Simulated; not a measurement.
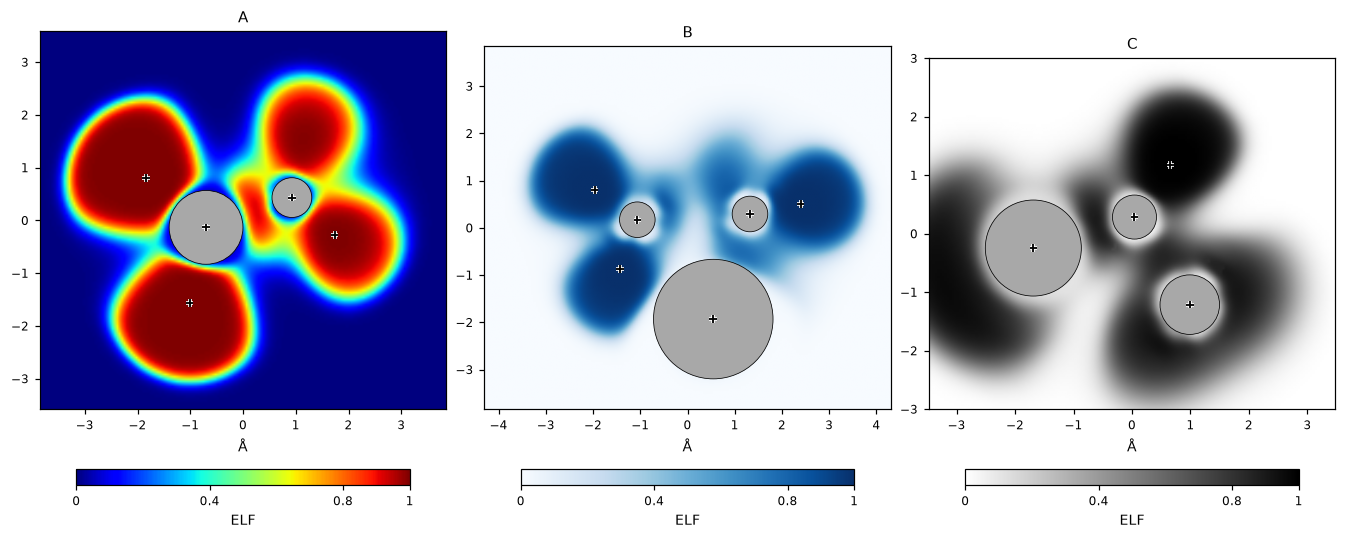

The ELF of 3 systems, each on a plane through atoms (crosses mark nuclei in the plane; grey discs cover the cores).

These are results of isolated molecule in a Gaussian basis; Kohn-Sham density functional theory, functional PBE0, not measurements.

System 1: CHClGe (SMILES Cl[CH]=[Ge]), the molecular plane. Geometry: r2SCAN-D4/def2-TZVP.

```
atom    x (Å)    y (Å)    z (Å)
   C  -0.1615   0.3396  -0.1217
  Cl   0.6285  -0.3627   1.2997
  Ge  -0.8762  -1.0645  -1.0107
   H  -0.0646   1.4170  -0.1737
```

System 2: CH$_{4}$LiSi (SMILES [Li][CH2][SiH2+]) (charge +1), the plane of atoms C1, Si3 and H6. Geometry: r2SCAN-D4/def2-TZVP.

```json
{"atom": "C", "x (Å)": "-0.6930", "y (Å)": "-0.2838", "z (Å)": "-0.1960"}
{"atom": "Li", "x (Å)": "-2.2563", "y (Å)": "0.0388", "z (Å)": "1.2075"}
{"atom": "Si", "x (Å)": "0.2912", "y (Å)": "1.1191", "z (Å)": "-0.3643"}
{"atom": "H", "x (Å)": "-1.4047", "y (Å)": "-0.5357", "z (Å)": "-0.9834"}
{"atom": "H", "x (Å)": "-0.3155", "y (Å)": "-1.1377", "z (Å)": "0.3683"}
{"atom": "H", "x (Å)": "1.4251", "y (Å)": "1.3702", "z (Å)": "0.5424"}
{"atom": "H", "x (Å)": "-0.0652", "y (Å)": "2.1939", "z (Å)": "-1.3070"}
```

System 3: C$_{2}$H$_{5}$B$_{2}$Na, the plane of atoms H8, C2 and H9. Geometry: B3LYP-D3(BJ)/def2-SVP.

```xyz
10

C    -1.0155   -0.3968   -1.0742
C     0.1453    1.6317   -0.5817
B    -0.5081    0.3370    0.1386
B     0.1113    0.4175   -1.6524
Na   -2.3530    1.5074   -1.4508
H    -1.4150   -1.3972   -1.2574
H    -0.2878   -0.0602    1.2634
H     1.1142    2.0180   -0.2292
H    -0.4851    2.5257   -0.7595
H     0.9892    0.1057   -2.4293
```

**Match each panel to its system.**

Panel A is system 2, CH$_{4}$LiSi: the plane holds C, Si and H. C–Si (1.72 Å): the ELF peaks at about 0.90 between the atoms, as expected for localised, covalent bonding. Panel B is system 3, C$_{2}$H$_{5}$B$_{2}$Na: the plane holds C, Na and H. C–Na (2.36 Å): the ELF peaks at about 0.75 in the valence shell of C, 0.8 Å from its nucleus, and is about 0.30 at the midpoint. Panel C is system 1, CHClGe: the plane holds C, Cl, Ge and H. C–Cl (1.77 Å): the ELF peaks at about 0.85 between the atoms, as expected for localised, covalent bonding.

Timing: 3 timed runs behind this (inputs of 4 to 10 atoms) took 1.6 to 9.3 s of wall time each, on 2 threads of Arm Neoverse V1 or Arm Neoverse V2. Launch command: `dft run input.yaml --threads 2 --pin off --max-ram 4350MiB --events-out events.jsonl --progress --plain --runs-dir runs`. The hosts were shared, so the times are rough. The program was a development build.
